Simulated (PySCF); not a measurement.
# C4H15NO2Si2: what the fields show

```xyz
24

C    -2.3437    0.9417   -0.3510
C    -1.2664    0.0464    0.2624
C    -1.4961   -1.4032   -0.1924
O    -0.8242   -2.3584    0.5857
Si    0.5101    0.6730   -0.1609
C     0.6273    2.4790    0.4469
O     0.7051    0.6349   -1.7943
Si    2.2912   -0.6008    0.5649
N     2.0562   -2.1594   -0.1634
H    -3.3379    0.5962   -0.0695
H    -2.2349    1.9686   -0.0113
H    -2.2821    0.9285   -1.4386
H    -1.4029    0.0544    1.3479
H    -2.5594   -1.6498   -0.0919
H    -1.2292   -1.5043   -1.2553
H     0.1277   -2.3167    0.4040
H     0.3898    2.5658    1.5014
H     1.6345    2.8598    0.3085
H    -0.0433    3.1400   -0.0955
H     0.1548    1.1506   -2.3805
H     2.3150   -0.9160    1.9973
H     3.6044    0.0035    0.2628
H     1.9439   -2.1908   -1.1655
H     2.6484   -2.9234    0.1244
```

Geometry: GFN2-xTB.

These are results of PBE0/pcSseg-1, SCF density, gas phase, non-relativistic (PySCF 2.14.0), not measurements.

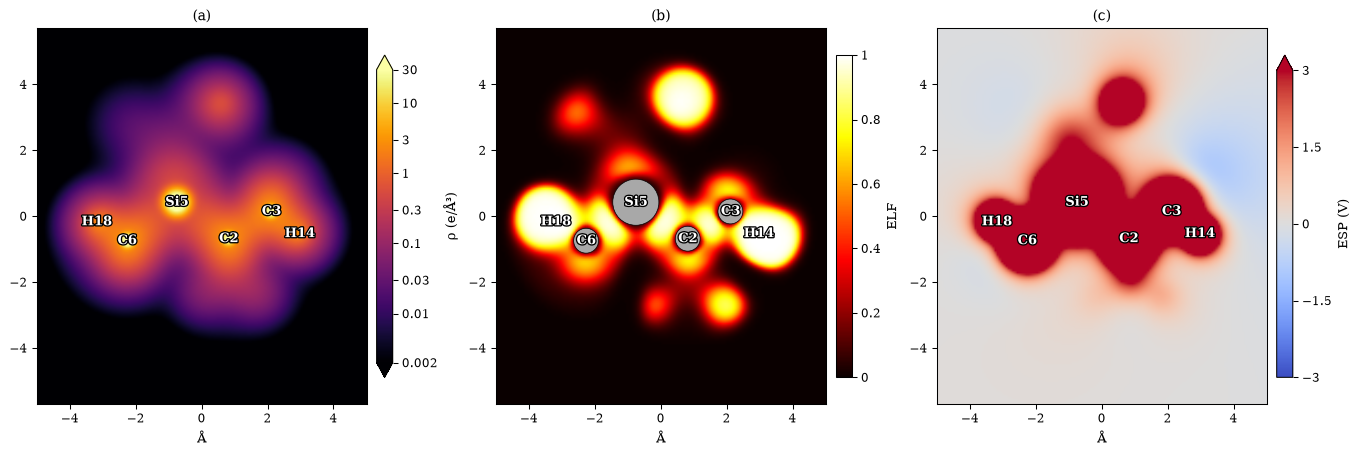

Figure 1. (a) electron density; (b) electron localisation function; (c) electrostatic potential on the plane of atoms Si5, C6 and H18. Grey discs cover the atomic cores in the ELF map.

### Read the bonding off the picture.

- Atoms in the plane: C, Si and H.
- C–C (1.54 Å): ρ is about 1.6 e/Å³ halfway; the ELF peaks at about 0.95 between the atoms (a shared electron pair).
- C–Si (1.91 Å): ρ is about 0.91 e/Å³ halfway; the ELF peaks at about 0.95 between the atoms, as expected for localised, covalent bonding.
- In this plane, outside the dense part of the molecule, the potential is most negative (−0.9 V) near C3.

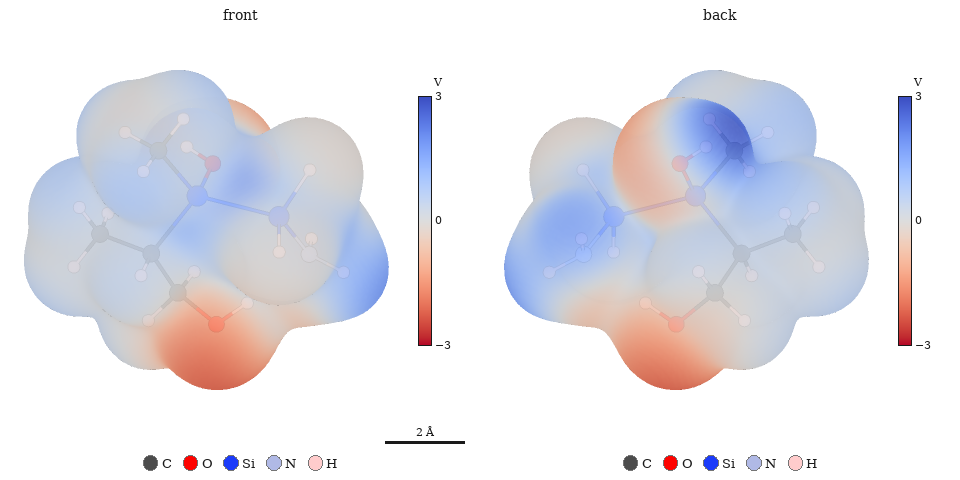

Figure 2. The molecular electrostatic potential painted on the density surface at 0.002 e/bohr³, seen from the front and from behind; red is negative and blue positive.

### Describe the electrostatic potential map.

The most negative region (about −2.1 V) lies over O4, the most positive (about +2.5 V) over H20. O4 is a likely acceptor of a hydrogen bond.

### What dipole moment does the calculation give?

Its dipole moment is 2.54 D.

The PBE0/pcSseg-1 NMR shielding run behind this (24 atoms in its input) took 2.2 min of wall time on one thread of Arm Neoverse N1, with a peak memory of 1.1 GiB. The host was shared with other jobs.
